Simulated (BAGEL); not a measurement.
**C4H6O (trans-Crotonaldehyde): B3LYP/6-31G(d) (density fitting with cc-pvqz-jkfit, spherical functions)**

Aim: the energy change on altering one bond length of C4H6O (trans-Crotonaldehyde) at B3LYP/6-31G* (density fitting with cc-pvqz-jkfit, spherical functions), from 2 runs. 

The results are computed with BAGEL 1.2.2.

## (1) The system as given

The species is C4H6O (11 atoms), meant as a singlet with charge 0. SMILES: `C/C=C/C=O`. Geometry: relaxed at PBE0-D4/def2-TZVP. This is one conformer, not always the lowest.

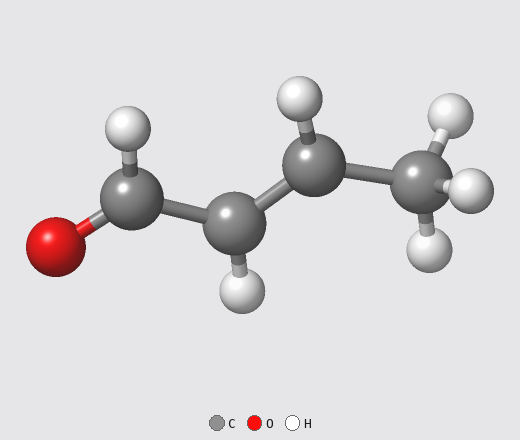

The structure, seen from a chosen angle (carbon grey, oxygen red, hydrogen white).

## (2) A single-point energy at B3LYP/6-31G(d) (density fitting with cc-pvqz-jkfit, spherical functions)

File job.json:

```json
{ "bagel": [

{
  "title": "molecule",
  "basis": "6-31gs.json",
  "df_basis": "cc-pvqz-jkfit",
  "angstrom": true,
  "geometry": [
    { "atom": "C", "xyz": [      -0.432600,       0.400540,       1.653910 ] },
    { "atom": "C", "xyz": [      -0.156130,      -0.285030,       0.368750 ] },
    { "atom": "C", "xyz": [       0.273040,       0.298030,      -0.751310 ] },
    { "atom": "C", "xyz": [       0.508950,      -0.492070,      -1.956960 ] },
    { "atom": "O", "xyz": [       0.895640,      -0.044370,      -3.007470 ] },
    { "atom": "H", "xyz": [      -0.242970,       1.472560,       1.592200 ] },
    { "atom": "H", "xyz": [      -1.473330,       0.245560,       1.955970 ] },
    { "atom": "H", "xyz": [       0.185400,      -0.019180,       2.454080 ] },
    { "atom": "H", "xyz": [      -0.321000,      -1.362490,       0.346010 ] },
    { "atom": "H", "xyz": [       0.461820,       1.365990,      -0.812910 ] },
    { "atom": "H", "xyz": [       0.301180,      -1.579560,      -1.842250 ] }
  ]
},

{
  "title": "ks",
  "xc_func": "b3lyp"
},

{
  "title": "print",
  "file": "orbitals.molden",
  "orbitals": true
}

]}
```

The basis set 6-31G* is read from a file made from the Basis Set Exchange's data (not shown).

Command:

```sh
$ BAGEL_NUM_THREADS=1 BAGEL job.json > job.out
```

Log:

```text
* using 1 threads per process

  ===============================================================
  ===============================================================

  *** Geometry ***

  { "atom" : "C", "xyz" : [     -0.817496,      0.756911,      3.125437 ] },
  { "atom" : "C", "xyz" : [     -0.295043,     -0.538629,      0.696837 ] },
  { "atom" : "C", "xyz" : [      0.515971,      0.563195,     -1.419770 ] },
  { "atom" : "C", "xyz" : [      0.961776,     -0.929878,     -3.698118 ] },
  { "atom" : "O", "xyz" : [      1.692514,     -0.083847,     -5.683295 ] },
  { "atom" : "H", "xyz" : [     -0.459147,      2.782735,      3.008822 ] },
  { "atom" : "H", "xyz" : [     -2.784190,      0.464041,      3.696248 ] },
  { "atom" : "H", "xyz" : [      0.350355,     -0.036245,      4.637539 ] },
  { "atom" : "H", "xyz" : [     -0.606602,     -2.574733,      0.653864 ] },
  { "atom" : "H", "xyz" : [      0.872713,      2.581347,     -1.536177 ] },
  { "atom" : "H", "xyz" : [      0.569148,     -2.984936,     -3.481348 ] },

  Number of auxiliary basis functions:      836

  Since a DF basis is specified, we compute 2- and 3-index integrals:
    o Being stored without compression. Storage requirement is 0.045 GB

  Number of basis functions:       82
  Number of electrons      :       38

    * METHOD: MOLECULE                             0.81

  *** Kohn-Sham DFT ***

    * Removing 21227 points whose weight is below 1.00e-10
    * Grid points: 142739

  === Nuclear Repulsion ===
   153.8465702914

       - DIIS with orbital gradients will be used.

  === KS iteration (b3lyp / 6-31gs.json) ===
      0       -183.48203843          0.15088924           0.49
      1       -120.30560750          0.19528146           0.47
      2       -100.23149342          0.23786981           0.48
      3       -207.09965222          0.14284824           0.48
      4       -224.33075133          0.09444719           0.48
      5       -222.68018478          0.11355387           0.48
      6       -230.93742809          0.02613217           0.48
      7       -228.44194128          0.06405530           0.48
      8       -231.16202252          0.01215805           0.48
      9       -231.21001971          0.00646506           0.48
     10       -231.22840867          0.00124276           0.48
     11       -231.22910776          0.00031416           0.47
     12       -231.22915383          0.00006427           0.48
     13       -231.22915570          0.00001972           0.47
     14       -231.22915585          0.00001066           0.47
     15       -231.22915589          0.00000440           0.47
     16       -231.22915590          0.00000132           0.47
     17       -231.22915590          0.00000052           0.47
     18       -231.22915590          0.00000010           0.47
     19       -231.22915590          0.00000003           0.48
     20       -231.22915590          0.00000002           0.48
     21       -231.22915590          0.00000000           0.47
    * SCF iteration converged.

    * Permanent dipole moment:
           (    0.459812,     0.179378,    -1.436643) a.u.

    * METHOD: KS                                  11.39

    * METHOD: PRINT                                0.02

  ===============================================================
```

Run time: 13 s. Hardware: 1 thread of Arm Neoverse V1, shared host; peak memory 0.55 GiB.

## (3) The distorted shape, same level

File dft.json:

```json
{ "bagel" : [

{
  "title" : "molecule",
  "basis" : "6-31gs.json",
  "df_basis" : "cc-pvqz-jkfit",
  "angstrom" : true,
  "geometry" : [
    { "atom" : "C", "xyz" : [      -0.300708,       1.262480,       1.672101 ] },
    { "atom" : "C", "xyz" : [      -0.024238,       0.576910,       0.386941 ] },
    { "atom" : "C", "xyz" : [       0.404932,       1.159970,      -0.733119 ] },
    { "atom" : "C", "xyz" : [       0.640842,       0.369870,      -1.938769 ] },
    { "atom" : "O", "xyz" : [       1.027532,       0.817570,      -2.989279 ] },
    { "atom" : "H", "xyz" : [      -0.111078,       2.334500,       1.610391 ] },
    { "atom" : "H", "xyz" : [      -1.341438,       1.107500,       1.974161 ] },
    { "atom" : "H", "xyz" : [       0.317292,       0.842760,       2.472271 ] },
    { "atom" : "H", "xyz" : [      -0.321000,      -1.362490,       0.346010 ] },
    { "atom" : "H", "xyz" : [       0.593712,       2.227930,      -0.794719 ] },
    { "atom" : "H", "xyz" : [       0.433072,      -0.717620,      -1.824059 ] }
  ]
},

{ "title" : "ks", "xc_func" : "b3lyp" },

{ "title" : "print", "file" : "orbitals.molden", "orbitals" : true }

]}
```

The basis set 6-31G* is read from a file made from the Basis Set Exchange's data (not shown).

Command:

```sh
$ BAGEL_NUM_THREADS=1 BAGEL dft.json > dft.out
```

Log:

```text
* using 1 threads per process

  ===============================================================
  ===============================================================

  *** Geometry ***

  { "atom" : "C", "xyz" : [     -0.568256,      2.385741,      3.159813 ] },
  { "atom" : "C", "xyz" : [     -0.045803,      1.090202,      0.731213 ] },
  { "atom" : "C", "xyz" : [      0.765211,      2.192026,     -1.385394 ] },
  { "atom" : "C", "xyz" : [      1.211016,      0.698953,     -3.663742 ] },
  { "atom" : "O", "xyz" : [      1.941754,      1.544983,     -5.648919 ] },
  { "atom" : "H", "xyz" : [     -0.209907,      4.411566,      3.043198 ] },
  { "atom" : "H", "xyz" : [     -2.534950,      2.092872,      3.730624 ] },
  { "atom" : "H", "xyz" : [      0.599595,      1.592586,      4.671915 ] },
  { "atom" : "H", "xyz" : [     -0.606602,     -2.574733,      0.653864 ] },
  { "atom" : "H", "xyz" : [      1.121953,      4.210178,     -1.501801 ] },
  { "atom" : "H", "xyz" : [      0.818387,     -1.356105,     -3.446972 ] },

  Number of auxiliary basis functions:      836

  Since a DF basis is specified, we compute 2- and 3-index integrals:
    o Being stored without compression. Storage requirement is 0.045 GB

  Number of basis functions:       82
  Number of electrons      :       38

    * METHOD: MOLECULE                             0.81

  *** Kohn-Sham DFT ***

    * Removing 20369 points whose weight is below 1.00e-10
    * Grid points: 143597

  === Nuclear Repulsion ===
   151.3403011475

       - DIIS with orbital gradients will be used.

  === KS iteration (b3lyp / 6-31gs.json) ===
      0       -183.77763380          0.14916080           0.50
      1       -120.59237789          0.19973829           0.49
      2       -104.55892125          0.23336342           0.49
      3       -209.10071868          0.13530683           0.49
      4       -224.42523089          0.09634900           0.50
      5       -225.85471423          0.08599508           0.49
      6       -230.67182812          0.02769968           0.49
      7       -230.02989044          0.04773399           0.49
      8       -231.07426001          0.00824463           0.49
      9       -231.08994880          0.00584010           0.49
     10       -231.10268939          0.00169370           0.49
     11       -231.10393846          0.00040879           0.49
     12       -231.10402757          0.00014063           0.49
     13       -231.10403648          0.00007576           0.49
     14       -231.10403904          0.00003125           0.49
     15       -231.10403938          0.00001501           0.49
     16       -231.10403948          0.00000356           0.49
     17       -231.10403949          0.00000078           0.49
     18       -231.10403949          0.00000048           0.49
     19       -231.10403949          0.00000016           0.49
     20       -231.10403949          0.00000015           0.49
     21       -231.10403949          0.00000003           0.50
     22       -231.10403949          0.00000003           0.50
     23       -231.10403949          0.00000000           0.50
    * SCF iteration converged.

    * Permanent dipole moment:
           (    0.389606,    -0.225278,    -1.417653) a.u.

    * METHOD: KS                                  12.71

    * METHOD: PRINT                                0.02

  ===============================================================
```

Run time: 14 s. Hardware: 1 thread of Arm Neoverse V1, shared host; peak memory 0.55 GiB.

## (4) Outcome

At B3LYP/6-31G* (density fitting with cc-pvqz-jkfit, spherical functions):

| quantity | value |
| --- | --- |
| first shape: total energy | -231.22916 Eh |
| first shape: dipole moment | 3.86 D |
| first shape: HOMO energy | -6.74 eV |
| first shape: LUMO energy | -1.41 eV |
| first shape: HOMO–LUMO gap | 5.33 eV |
| distorted shape: total energy | -231.10404 Eh |
| distorted shape: dipole moment | 3.78 D |
| distorted shape: HOMO energy | -6.85 eV |
| distorted shape: LUMO energy | -2.28 eV |
| distorted shape: HOMO–LUMO gap | 4.57 eV |
| energy change with the C2–H9 bond stretched from 1.090 to 1.962 Å | 3.405 eV |

What this shows: With the C2–H9 bond stretched from 1.090 to 1.962 Å the energy rises by 3.40 eV (328 kJ/mol). The first shape isn't relaxed at this level, so the change isn't measured from a minimum. A restricted reference can't describe the breaking bond well at this length.
